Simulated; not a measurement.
Single-point calculation of SnO

The run: single-point calculation of SnO (slab, 8 atoms in the cell). Method and program: DFT, PBE, dispersion d3bj, plane waves, PAW, PAW set soft_1.

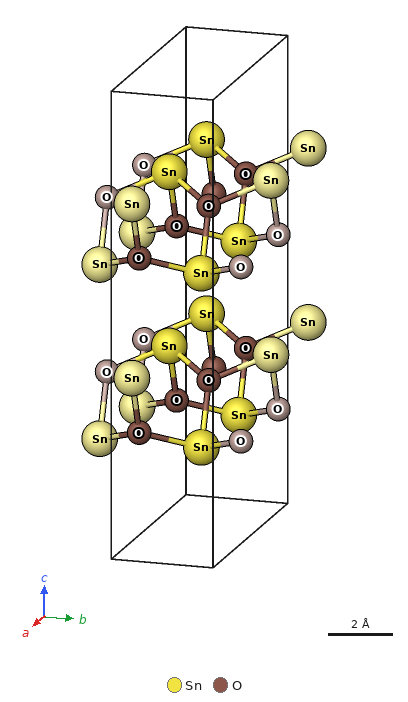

Fig. 1: The structure as given in the input (ball-and-stick view of the 2 × 1 repeat of the cell, with the vacuum cut short, seen slightly off an axis; neighbours outside the cell are drawn fainter). An atom can appear more than once, as a periodic image. Near neighbours in the periodic cell (some may lie outside the picture): Sn has 3 O at 2.14 to 2.17 Å; O has 3 Sn at 2.14 to 2.17 Å.

**Input file**
```yaml
crystal:
  lattice:
    - [3.935969795, 0.0, 0.0]
    - [0.0, 3.3768435155, 0.0]
    - [0.0, 0.0, 22.828044232]
  atoms:
    - { symbol: Sn, position: [0.1287884791, 0.25, 0.3138696221] }
    - { symbol: Sn, position: [0.6287884791, 0.75, 0.1971259541] }
    - { symbol: O, position: [0.4312115209, 0.75, 0.2845675769] }
    - { symbol: O, position: [-0.0687884791, 0.25, 0.2262011463] }
    - { symbol: Sn, position: [0.1287884791, 0.25, 0.5649919916] }
    - { symbol: Sn, position: [0.6287884791, 0.75, 0.4482479264] }
    - { symbol: O, position: [0.4312115209, 0.75, 0.5359151348] }
    - { symbol: O, position: [-0.0687884791, 0.25, 0.4775468484] }
basis:
  ecutwfc: 420
kpoints:
  mp_grid: { grid: [7, 8, 1], kspacing: 0.3 }
hamiltonian:
  xc: pbe
  pseudopotentials: { kind: paw, paw: { folder: soft_1 } }
  dispersion: d3bj
scf:
  occupations: { method: gaussian, width: 0.05 }
  max_iter: 75
output:
  forces: true
  eigenvalues: true
efield:
  axis: 3
  dipole_correction: true
  ramp_width: 0.04
```

Hardware: 1 thread of Arm Neoverse V2, 24 GiB of memory available, shared host.

Run as:
```bash
dft run input.yaml --threads 1 --pin off --max-ram 3072MiB --backend cpu --events-out ev --progress --plain --runs-dir out
```

**Log**
```
Error: invalid value for `kpoints.mp_grid.kspacing`: mutually exclusive with `grid` — set one or the other
```

**What the run reported**

| quantity | value |
| --- | --- |
| outcome | refused by the program |

A setting was made wrong on purpose: a mesh with a zero or a mesh and a spacing (`kpoints.mp_grid.kspacing`). The program refused the input: “invalid value for `kpoints.mp_grid.kspacing`: mutually exclusive with `grid` — set one or the other”

Run time: the run behind this (8 atoms in its input) lasted 0.05 s of wall time on one thread of Arm Neoverse V2. The machine was shared with other jobs. The program was a development build.
